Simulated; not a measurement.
# A bilayer of two BAsF₂ sheets of the chair type: two sheets slid over each other, part 3 of 4

A grid of calculations on a bilayer of two BAsF₂ sheets of the chair type (8 atoms in the cell), to see where the energy is lowest and how it rises around there.

DFT PBE+D3(BJ), scalar-relativistic, plane waves, PAW. The steps go on from the part before.

## (4) The relaxation

File input.yaml:

```yaml
crystal:
  lattice:
    - [3.4926200869, 0.0, 0.0]
    - [-1.7463100434, 3.024697721, 0.0]
    - [0.0, 0.0, 32.0]
  atoms:
    - { symbol: B, position: [0.3333333333, 0.6666666667, 0.5100569578] }
    - { symbol: As, position: [0.6666666667, 0.3333333333, 0.4902305212] }
    - { symbol: F, position: [0.3333333333, 0.6666666667, 0.5532199867] }
    - { symbol: F, position: [0.6666666667, 0.3333333333, 0.4355550343] }
  periodic: [true, true, false]
basis:
  ecutwfc: 420
kpoints:
  mp_grid: { grid: [9, 9, 1] }
hamiltonian:
  xc: pbe
  dispersion: d3bj
scf:
  occupations: { method: gaussian, width: 0.02 }
output:
  forces: true
  stress: true
  eigenvalues: true
  write_density: true
  write_potential: true
  elf: true
  volumetric_format: npy
relax:
  adjacent_minimum: "off"
  f_tol: 0.005
  max_steps: 80
  cell: { stress_2d_tol: 0.02 }
```

The run is started by

```console
dft run input.yaml --threads 1 --pin off --max-ram 3072MiB --backend cpu --events-out ev --progress --plain --runs-dir out
```

Standard output (excerpt; [...] marks lines left out):

```text
Warning: RAYON_NUM_THREADS=1 ignored (pool sized by the plan → 1); use --threads N
[...]
Pseudopotentials: kind: paw
Pseudopotential: B, paw, valence charge 3, recommended cutoff 420 eV (normal), B.paw
Pseudopotential: As, paw, valence charge 15, recommended cutoff 420 eV (normal), As.paw
Pseudopotential: F, paw, valence charge 7, recommended cutoff 420 eV (normal), F.paw
Functional definition: PBE
[...]
Crystal: 4 atoms, lattice volume = 338.052 Å³
Basis set: ecut = 420 eV, 6593 PW (Γ), exchange–correlation on 48×48×432 points (8 copies of the dense FFT grid, shifted against one another)
[...]
WARN: The input density's exchange-correlation potential varies sharply where the density is thin. Do not read a vacuum level from v_tot or v_xc, or from such a field of the output density. On a cell that repeats whose density bears no net charge and no dipole along the vacuum's axis use [...]
--- Relaxed structure (1 steps of the walk, 1 accepted, 1 SCFs on fresh bases) ---
  F+E_penalty+E_count = -6629.13581159 eV   max|allowed force component| = 7.132e-4 eV/Å   (the final SCF, on the basis selected at the relaxed cell)
  cell:  # Å, volume = 338.0518 Å³
    - [3.4926200868865975, -2.8867508831114586e-11, 0.0]
    - [-1.7463100434182988, 3.024697721026041, 0.0]
    - [0.0, 0.0, 32.0]
  atoms:
    - { symbol: B, position: [0.33333333333333326, 0.6666666666666665, 0.5100569578] }
    - { symbol: As, position: [0.6666666666666665, 0.3333333333333332, 0.4902305212] }
    - { symbol: F, position: [0.33333333333333326, 0.6666666666666665, 0.5532199867] }
    - { symbol: F, position: [0.6666666666666665, 0.3333333333333332, 0.4355550343] }
```

Wall time 52 s (1 thread of Arm Neoverse N1, shared host); peak memory 0.47 GiB.

Relaxation path:

```csv
step,E - E(step 1) (eV/cell),largest force component (eV/Å),pressure (GPa),volume (Å³)
1,0.0000,0.0006,n/a,338.05
2,0.0000,0.0007,n/a,338.05
```

Step 1 is the start. Step 2 repeats the geometry before it on a plane-wave basis chosen anew for that cell, so its energy need not be comparable with the rows above.

|  | before | after | change |
| --- | --- | --- | --- |
| a (Å) | 3.493 | 3.493 | 0.0 % |
| b (Å) | 3.493 | 3.493 | 0.0 % |
| shortest distance (Å) | 1.381 | 1.381 | 0.0 % |
| space group (0.01 Å) | P3m1 | P3m1 | same |

Forces and stress were held to the start's 6 operations: a distortion of lower symmetry was not tested.

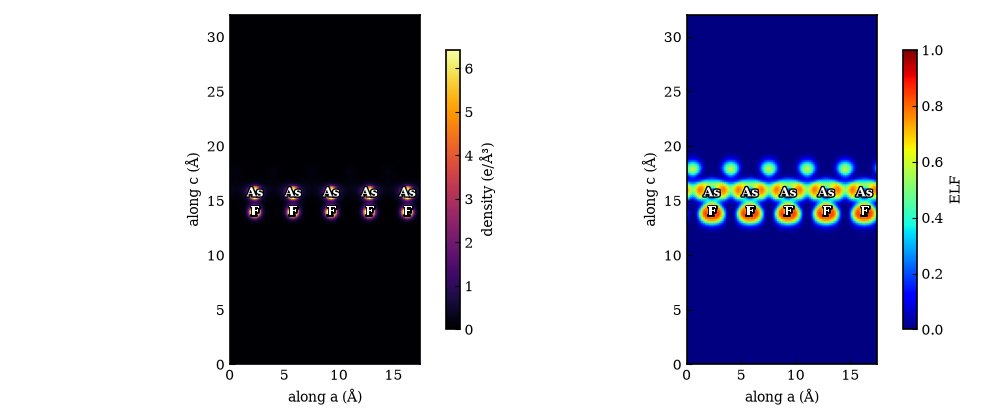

Density (left) and ELF (right) in a lattice plane of the grid's cell (edges 3.49 and 32.00 Å, at 0.333 of the third edge), which holds As and F. Only atoms in the plane are labelled; the density scale stops at 6.42 e/Å³. Both are smooth fields of the valence electrons: close to the nuclei they are not physical.

Outside the cores ELF peaks at 0.92 on the B–As line, 0.9 Å from B; 0.84 beside F, off the lines to its neighbours, 0.6 Å from F; 0.83 on the B–F line, 0.7 Å from B.

## (5) The lower layer alone in the bilayer's cell

A dipole layer in the vacuum cancels the field that periodic copies would set up if the slab's two faces differ.

File input.yaml:

```yaml
crystal:
  lattice:
    - [3.4926200869, 0.0, 0.0]
    - [-1.7463100434, 3.024697721, 0.0]
    - [0.0, 0.0, 25.0305569536]
  atoms:
    - { symbol: B, position: [0.3333333333, 0.6666666667, 0.2750263034] }
    - { symbol: As, position: [0.6666666667, 0.3333333333, 0.2496794455] }
    - { symbol: F, position: [0.3333333333, 0.6666666667, 0.3302075336] }
    - { symbol: F, position: [0.6666666667, 0.3333333333, 0.1797802585] }
basis:
  ecutwfc: 420
kpoints:
  mp_grid: { grid: [9, 9, 1] }
hamiltonian:
  xc: pbe
  dispersion: d3bj
scf:
  occupations: { method: gaussian, width: 0.05 }
output:
  forces: true
  eigenvalues: true
efield:
  axis: 3
  dipole_correction: true
  ramp_width: 0.04
```

The run is started by

```console
dft run input.yaml --threads 1 --pin off --max-ram 3072MiB --backend cpu --events-out ev --progress --plain --runs-dir out
```

Standard output:

```text
Warning: RAYON_NUM_THREADS=1 ignored (pool sized by the plan → 1); use --threads N
[... 10 set-up lines as earlier in the session ...]
Crystal: 4 atoms, lattice volume = 264.426 Å³
Basis set: ecut = 420 eV, 5153 PW (Γ), exchange–correlation on 48×48×360 points (8 copies of the dense FFT grid, shifted against one another)
Bands: 20, of which v1, the nominal top of the filled ones, is band 16 counted from 1 (15 counted from 0)
[... 1 set-up line as earlier in the session ...]
Space group: P3m1 (ITA 156), of the structure as read, at distance tolerance 6.4e-5 Å
k-points: 12 of 81 (time reversal used)
[... 10 set-up lines as earlier in the session ...]
SCF iter   1: F=—  HF=-6629.149176 eV  |F-HF|=—  |Δ(HF+E_count)|=         —  Δρ=3.83e-3  dr2=6.59e-2  ethr=1.77e-3  p=0.043 e·Å  D=2.97e-2 V/Å  ΔV_dip=-0.74 eV  dr2_dipole=3.68e-3  V_vac-E_F(+/−)=5.52/6.26 eV  ⟨swp⟩=7.1  Hψ=1333  notcnv=0
efield: sawtooth ramp at fractional position 0.7350 (placed from the atoms, in the widest stretch of the axis that holds none; the zero of the levels goes with the place), width 0.0400; the density the first Hamiltonian is built on has a dipole p = 0.043 e·Å; the dipole correction subtracts the counter field D = 2.97e-2 V/Å, which shifts the + side's vacuum level by -0.74 eV against the − side's; the planar-averaged density in the ramp window peaks in size at 2.0e-6 e/Å³
preconditioner: auto → none  [insulator: Δε(μ)=1.000 eV  Ē_g=11.132 eV  σ=0.050 eV  W_gap=1.00  n_scr=14 (ndim 8)  ℏωp=9.7 eV  f_vac=0.764  D(μ)=0.00/eV (n_scr^D=0)  ε∞_Penn≈1.8]
SCF iter   2: F=—  HF=-6629.152023 eV  |F-HF|=—  |Δ(HF+E_count)|=   2.85e-3  Δρ=4.67e-3  dr2=8.41e-2  ethr=2.06e-4  p=-0.008 e·Å  D=-5.79e-3 V/Å  ΔV_dip=0.14 eV  dr2_dipole=1.03e-2  V_vac-E_F(+/−)=6.28/6.13 eV  ⟨swp⟩=3.8  Hψ=580  notcnv=0
SCF iter   3: F=—  HF=-6629.134492 eV  |F-HF|=—  |Δ(HF+E_count)|=   1.75e-2  Δρ=1.05e-3  dr2=2.50e-3  ethr=2.06e-4  p=0.029 e·Å  D=2.00e-2 V/Å  ΔV_dip=-0.50 eV  dr2_dipole=4.42e-5  V_vac-E_F(+/−)=5.95/6.45 eV  ⟨swp⟩=3.5  Hψ=530  notcnv=0
SCF iter   4: F=—  HF=-6629.135020 eV  |F-HF|=—  |Δ(HF+E_count)|=   5.28e-4  Δρ=4.65e-4  dr2=4.41e-4  ethr=7.81e-6  p=0.028 e·Å  D=1.93e-2 V/Å  ΔV_dip=-0.48 eV  dr2_dipole=1.05e-5  V_vac-E_F(+/−)=6.02/6.50 eV  ⟨swp⟩=2.3  Hψ=417  notcnv=0
SCF iter   5: F=—  HF=-6629.135583 eV  |F-HF|=—  |Δ(HF+E_count)|=   5.62e-4  Δρ=1.40e-4  dr2=3.93e-5  ethr=1.38e-6  p=0.031 e·Å  D=2.10e-2 V/Å  ΔV_dip=-0.53 eV  dr2_dipole=4.18e-7  V_vac-E_F(+/−)=6.04/6.57 eV  ⟨swp⟩=2.1  Hψ=360  notcnv=0
SCF iter   6: F=—  HF=-6629.135863 eV  |F-HF|=—  |Δ(HF+E_count)|=   2.81e-4  Δρ=2.67e-5  dr2=1.63e-6  ethr=1.23e-7  p=0.032 e·Å  D=2.17e-2 V/Å  ΔV_dip=-0.54 eV  dr2_dipole=9.80e-8  V_vac-E_F(+/−)=6.04/6.59 eV  ⟨swp⟩=2.3  Hψ=375  notcnv=0
SCF iter   7: F=—  HF=-6629.135886 eV  |F-HF|=—  |Δ(HF+E_count)|=   2.22e-5  Δρ=1.09e-5  dr2=1.58e-7  ethr=5.09e-9  p=0.032 e·Å  D=2.19e-2 V/Å  ΔV_dip=-0.55 eV  dr2_dipole=4.57e-10  V_vac-E_F(+/−)=6.04/6.59 eV  ⟨swp⟩=2.0  Hψ=374  notcnv=0
SCF iter   8: F=-6629.135887 eV  HF=-6629.135887 eV  |F-HF|=1.90e-8  |Δ(HF+E_count)|=   1.32e-6  Δρ=2.40e-6  dr2=1.50e-8  ethr=3.13e-10  p=0.032 e·Å  D=2.19e-2 V/Å  ΔV_dip=-0.55 eV  dr2_dipole=4.93e-10  V_vac-E_F(+/−)=6.04/6.59 eV  ⟨swp⟩=10.9  Hψ=1278  notcnv=0
SCF 1 converged in 8 iterations: F = -6629.135887 eV  dr2 = 1.50e-8
SCF converged after 8 iterations
Free energy (F): -6629.135887 eV
Harris-Foulkes:  -6629.135887 eV  (|F-HF|=1.90e-8)
Internal energy: -6629.135887 eV  (E = F + TS)
E sigma→0 (E₀):  -6629.135887 eV
Fermi energy:    -3.746352 eV
Dipole field:    D = 0.021882 V/Å  (p = 0.031976 e·Å, saw-weighted, corrected)
Work function:   Φ+ = 6.0441 eV   Φ− = 6.5918 eV
Levels:          The Fermi level and band energies are counted from a zero that moves with the ramp; work functions are not
--- Per-component energies (eV) ---
  E_band       = -696.454990
  E_kinetic    = 561.721908
  E_local      = -27768.597013  (includes V_loc(G=0)·N_el)
  E_nonlocal   = -510.904663
  E_hartree    = 13622.626632
  E_xc         = -268.750030
  E_vxc        = -319.088789  (∫ρ·V_xc dr)
  E_paw        = -2316.044987  (= ΣΔE_a)
  E_vpaw       = 95.144742  (= ΣTr[D̂ρ^β])
  E_aug_tail   = 0.004131  (compensation charges beyond the density's cutoff)
  E_efield     = 0.000350  (sawtooth field / dipole correction)
  E_vefield    = 0.011445  (∫n·V_field dr)
  E_ewald      = 10051.188731
  E_disp       = -0.380947  (pairwise vdW)
  E_smearing   = -0.000000  (= −TS)
  E_closure    = 0.000000  (closes the sum)
  Σ components = -6629.135887   (vs F -6629.135887, Δ=0.00e0)
--- Forces (eV/Å), atoms counted from 1 ---
  atom   1  B      0.00000000     0.00000000     0.00001562
  atom   2  As     0.00000000    -0.00000000     0.00052671
  atom   3  F     -0.00000000     0.00000000    -0.00022402
  atom   4  F     -0.00000000    -0.00000000    -0.00027628
  max |Σ_I F_I| component: 4.20e-5 eV/Å
--- Band table (eV; the first three rows and the last of 12) ---
  k-point 0: bands = ["-40.4080", "-40.2824", "-40.2824", "-40.1199", "-40.1199", "-29.0582", "-28.1746", "-17.1619", "-11.9980", "-10.0660", "-9.5260", "-9.5260", "-8.5699", "-8.5699", "-4.2475", "-4.2475", "-3.2469", "-0.1893", "0.5950", "0.5950"]
  k-point 1: bands = ["-40.4076", "-40.2827", "-40.2825", "-40.1199", "-40.1189", "-29.0496", "-28.1662", "-17.0333", "-11.9942", "-10.1599", "-9.5907", "-9.5733", "-8.6522", "-8.5892", "-5.2557", "-4.5131", "-2.7781", "-0.0308", "0.9448", "1.1813"]
  k-point 2: bands = ["-40.4064", "-40.2836", "-40.2827", "-40.1198", "-40.1165", "-29.0278", "-28.1449", "-16.6613", "-12.0210", "-10.4235", "-9.8297", "-9.6951", "-8.7993", "-8.6378", "-6.6529", "-5.0166", "-2.1941", "-0.4348", "2.1764", "2.5532"]
  k-point 11: bands = ["-40.4036", "-40.2845", "-40.2843", "-40.1162", "-40.1141", "-28.9753", "-28.0934", "-15.1861", "-12.6638", "-10.9002", "-10.6567", "-10.2906", "-9.1403", "-8.5945", "-8.1593", "-7.0648", "-0.1461", "2.8351", "2.9223", "3.1688"]
```

Run time: 16 s. Hardware: 1 thread of Arm Neoverse N1, shared host; peak memory 0.4 GiB.

This gives gap on the mesh 1.00 eV; ionisation potential 6.55 eV (top face), 7.09 eV (bottom face); electron affinity 5.54 eV (top face), 6.09 eV (bottom face); dipole along +c 0.032 e·Å per cell.

## (6) Setting up the map

Atoms count from 1 in the order of the input.

The upper layer of a bilayer is slid over the lower one; relaxed at each slide: nothing; the origin of the map has F8 above F3; the distance between the facing planes is held at 2.47 Å.

- slide of the upper layer along the first cell vector, from F8 above F3: 6 values from 0.000 to 0.833, periodic
- slide of the upper layer along the second cell vector, from F8 above F3: 6 values from 0.000 to 0.833, periodic

Nothing else is relaxed. Points are written as (first, second).

The two vectors of the plane (Å): (3.493, 0.000, 0.000); (-1.746, 3.025, 0.000).

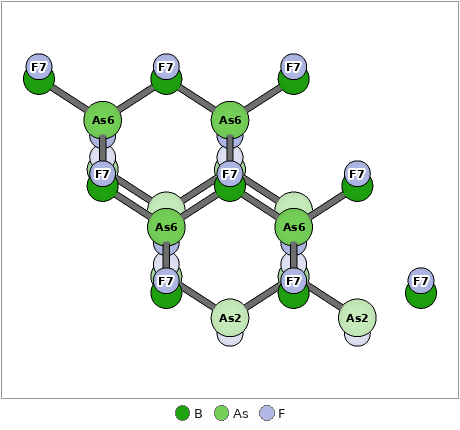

The geometry at (0/6, 0/6) of the map's two axes.

Below, 8 of the grid's runs; all are launched alike.

## (7) Point (0/6, 0/6) of the map's two axes

Changes to input.yaml since step 5:

```diff
@@ -10,2 +10,6 @@
     - { symbol: F, position: [0.6666666667, 0.3333333333, 0.1797802585] }
+    - { symbol: B, position: [0.0, 1.0, 0.5241329649] }
+    - { symbol: As, position: [0.3333333333, 0.6666666667, 0.4987861069] }
+    - { symbol: F, position: [0.0, 1.0, 0.5793141951] }
+    - { symbol: F, position: [0.3333333333, 0.6666666667, 0.42888692] }
 basis:
```

The run is started by

```console
dft run input.yaml --threads 1 --pin off --max-ram 3072MiB --backend cpu --events-out ev --progress --plain --runs-dir out
```

Standard output (excerpt; [...] marks lines left out):

```text
Warning: RAYON_NUM_THREADS=1 ignored (pool sized by the plan → 1); use --threads N
[...]
[... 5 set-up lines as earlier in the session ...]
[...]
Crystal: 8 atoms, lattice volume = 264.426 Å³
[...]
  atom   1  B     -0.00000000     0.00000000    -0.00633921
  atom   2  As     0.00000000    -0.00000000     0.01370580
  atom   3  F     -0.00000000     0.00000000    -0.24013263
  atom   4  F      0.00000000    -0.00000000     0.00074172
  atom   5  B     -0.00000000     0.00000000     0.00157489
  atom   6  As     0.00000000    -0.00000000     0.01063835
  atom   7  F      0.00000000     0.00000000    -0.00313502
  atom   8  F      0.00000000    -0.00000000     0.22308589
[...]
--- Band table (eV; the first three rows and the last of 12) ---
[...]
```

It took 29 s on 1 thread of Arm Neoverse N1, shared host; peak memory 0.44 GiB.

Read from this run: gap on the mesh 0.50 eV (a mesh can miss band crossings, so it may be none); dipole along +c 0.061 e·Å per cell.

## (8) Grid point (2/6, 4/6) of the map's two axes

Changes to input.yaml since step 7:

```diff
@@ -10,6 +10,6 @@
     - { symbol: F, position: [0.6666666667, 0.3333333333, 0.1797802585] }
-    - { symbol: B, position: [0.0, 1.0, 0.5241329649] }
-    - { symbol: As, position: [0.3333333333, 0.6666666667, 0.4987861069] }
-    - { symbol: F, position: [0.0, 1.0, 0.5793141951] }
-    - { symbol: F, position: [0.3333333333, 0.6666666667, 0.42888692] }
+    - { symbol: B, position: [0.3333333333, 1.6666666667, 0.5241329649] }
+    - { symbol: As, position: [0.6666666667, 1.3333333333, 0.4987861069] }
+    - { symbol: F, position: [0.3333333333, 1.6666666667, 0.5793141951] }
+    - { symbol: F, position: [0.6666666667, 1.3333333333, 0.42888692] }
 basis:
```

The run is started by

```console
dft run input.yaml --threads 1 --pin off --max-ram 3072MiB --backend cpu --events-out ev --progress --plain --runs-dir out
```

Standard output (excerpt; [...] marks lines left out):

```text
[...]
SCF converged after 9 iterations
Free energy (F): -13258.348151 eV
[...]
E sigma→0 (E₀):  -13258.348151 eV
Fermi energy:    -1.177346 eV
Dipole field:    D = 0.043956 V/Å  (p = 0.064234 e·Å, saw-weighted, corrected)
Work function:   Φ+ = 5.7702 eV   Φ− = 6.8704 eV
Levels:          The Fermi level and band energies are counted from a zero that moves with the ramp; work functions are not
[...]
  atom   2  As     0.00000000    -0.00000000     0.02143743
  atom   3  F     -0.00000000     0.00000000    -0.00332846
  atom   4  F     -0.00000000    -0.00000000     0.00070822
  atom   5  B     -0.00000000     0.00000000    -0.00561910
  atom   6  As     0.00000000    -0.00000000    -0.02509262
  atom   7  F     -0.00000000     0.00000000    -0.00140937
  atom   8  F     -0.00000000    -0.00000000     0.00154171
[...]
--- Band table (eV; the first three rows and the last of 12) ---
[...]
```

It took 24 s on 1 thread of Arm Neoverse N1, shared host; peak memory 0.44 GiB.

From the log: gap on the mesh 0.44 eV (a mesh can miss band crossings, so it may be none); dipole along +c 0.064 e·Å per cell.

## (9) Changing settings: xc_grid 1, scf.algorithm density_mixing

Changes to input.yaml since step 8:

```diff
@@ -16,2 +16,3 @@
   ecutwfc: 420
+  xc_grid: 1
 kpoints:
@@ -23,2 +24,3 @@
   occupations: { method: gaussian, width: 0.05 }
+  algorithm: density_mixing
 output:
```

The run is started by

```console
dft run input.yaml --threads 1 --pin off --max-ram 3072MiB --backend cpu --events-out ev --progress --plain --runs-dir out
```

Standard output (excerpt; [...] marks lines left out):

```text
Warning: RAYON_NUM_THREADS=1 ignored (pool sized by the plan → 1); use --threads N
[...]
[... 5 set-up lines as earlier in the session ...]
[...]
Crystal: 8 atoms, lattice volume = 264.426 Å³
[...]
  atom   1  B     -0.00000000     0.00000000     0.01125948
  atom   2  As     0.00000000    -0.00000000     0.02161313
  atom   3  F      0.00000000     0.00000000    -0.00358797
  atom   4  F     -0.00000000    -0.00000000     0.00153386
  atom   5  B      0.00000000     0.00000000    -0.00587089
  atom   6  As     0.00000000    -0.00000000    -0.02489801
  atom   7  F      0.00000000     0.00000000     0.00008941
  atom   8  F     -0.00000000     0.00000000     0.00199582
[...]
--- Band table (eV; the first three rows and the last of 12) ---
[...]
```

Wall time 25 s (1 thread of Arm Neoverse N1, shared host); peak memory 0.43 GiB.

| run | ending | energy change | gap (eV) | force (eV/Å) | cycles | time |
| --- | --- | --- | --- | --- | --- | --- |
| step 8 | converged | 0 | 0.44 | 0.03 | 9 | 24 s |
| variant | converged | 0.0 meV/atom | 0.44 | 0.02 | 9 | 25 s |

Changing the numerical grids and solver leaves the energy as it was (0.0 meV/atom).

## (10) Grid point (4/6, 2/6) of the map's two axes

Changes to input.yaml since step 8:

```diff
@@ -10,6 +10,6 @@
     - { symbol: F, position: [0.6666666667, 0.3333333333, 0.1797802585] }
-    - { symbol: B, position: [0.3333333333, 1.6666666667, 0.5241329649] }
-    - { symbol: As, position: [0.6666666667, 1.3333333333, 0.4987861069] }
-    - { symbol: F, position: [0.3333333333, 1.6666666667, 0.5793141951] }
-    - { symbol: F, position: [0.6666666667, 1.3333333333, 0.42888692] }
+    - { symbol: B, position: [0.6666666667, 1.3333333333, 0.5241329649] }
+    - { symbol: As, position: [1.0, 1.0, 0.4987861069] }
+    - { symbol: F, position: [0.6666666667, 1.3333333333, 0.5793141951] }
+    - { symbol: F, position: [1.0, 1.0, 0.42888692] }
 basis:
```

The run is started by

```console
dft run input.yaml --threads 1 --pin off --max-ram 3072MiB --backend cpu --events-out ev --progress --plain --runs-dir out
```

Standard output (excerpt; [...] marks lines left out):

```text
Warning: RAYON_NUM_THREADS=1 ignored (pool sized by the plan → 1); use --threads N
[...]
[... 5 set-up lines as earlier in the session ...]
[...]
Crystal: 8 atoms, lattice volume = 264.426 Å³
[...]
  atom   1  B     -0.00000000     0.00000000     0.01205361
  atom   2  As     0.00000000    -0.00000000     0.02050361
  atom   3  F     -0.00000000     0.00000000    -0.00369765
  atom   4  F     -0.00000000    -0.00000000     0.00065378
  atom   5  B     -0.00000000     0.00000000    -0.00491119
  atom   6  As     0.00000000    -0.00000000    -0.02373219
  atom   7  F      0.00000000     0.00000000    -0.00145367
  atom   8  F     -0.00000000    -0.00000000     0.00064301
[...]
--- Band table (eV; the first three rows and the last of 12) ---
[...]
```

Wall time 25 s (1 thread of Arm Neoverse N1, shared host); peak memory 0.45 GiB.

This gives gap on the mesh 0.45 eV (a mesh can miss band crossings, so it may be none); dipole along +c 0.064 e·Å per cell.

## (11) Point (0/6, 1/6) of the map's two axes

Changes to input.yaml since step 10:

```diff
@@ -10,6 +10,6 @@
     - { symbol: F, position: [0.6666666667, 0.3333333333, 0.1797802585] }
-    - { symbol: B, position: [0.6666666667, 1.3333333333, 0.5241329649] }
-    - { symbol: As, position: [1.0, 1.0, 0.4987861069] }
-    - { symbol: F, position: [0.6666666667, 1.3333333333, 0.5793141951] }
-    - { symbol: F, position: [1.0, 1.0, 0.42888692] }
+    - { symbol: B, position: [0.0, 1.1666666667, 0.5241329649] }
+    - { symbol: As, position: [0.3333333333, 0.8333333333, 0.4987861069] }
+    - { symbol: F, position: [0.0, 1.1666666667, 0.5793141951] }
+    - { symbol: F, position: [0.3333333333, 0.8333333333, 0.42888692] }
 basis:
```

The run is started by

```console
dft run input.yaml --threads 1 --pin off --max-ram 3072MiB --backend cpu --events-out ev --progress --plain --runs-dir out
```

Standard output (excerpt; [...] marks lines left out):

```text
[...]
SCF converged after 9 iterations
Free energy (F): -13258.307936 eV
[...]
E sigma→0 (E₀):  -13258.307936 eV
Fermi energy:    -1.173288 eV
Dipole field:    D = 0.041940 V/Å  (p = 0.061287 e·Å, saw-weighted, corrected)
Work function:   Φ+ = 5.7979 eV   Φ− = 6.8477 eV
Levels:          The Fermi level and band energies are counted from a zero that moves with the ramp; work functions are not
[...]
  atom   2  As    -0.00029726     0.00058693     0.01539217
  atom   3  F      0.02106312    -0.03654210    -0.17231069
  atom   4  F      0.00024921    -0.00038934     0.00071402
  atom   5  B      0.00081572    -0.00142822    -0.00005851
  atom   6  As    -0.00334624     0.00589348     0.00196872
  atom   7  F     -0.00065605     0.00111736    -0.00272269
  atom   8  F     -0.01951822     0.03392809     0.15807877
[...]
--- Band table (eV; the first three rows and the last of 41) ---
[...]
```

It took 93 s on 1 thread of Arm Neoverse N1, shared host; peak memory 0.6 GiB.

Read from this run: gap on the mesh 0.49 eV (a mesh can miss band crossings, so it may be none); dipole along +c 0.061 e·Å per cell.

(Part 3 of 4 ends here.)
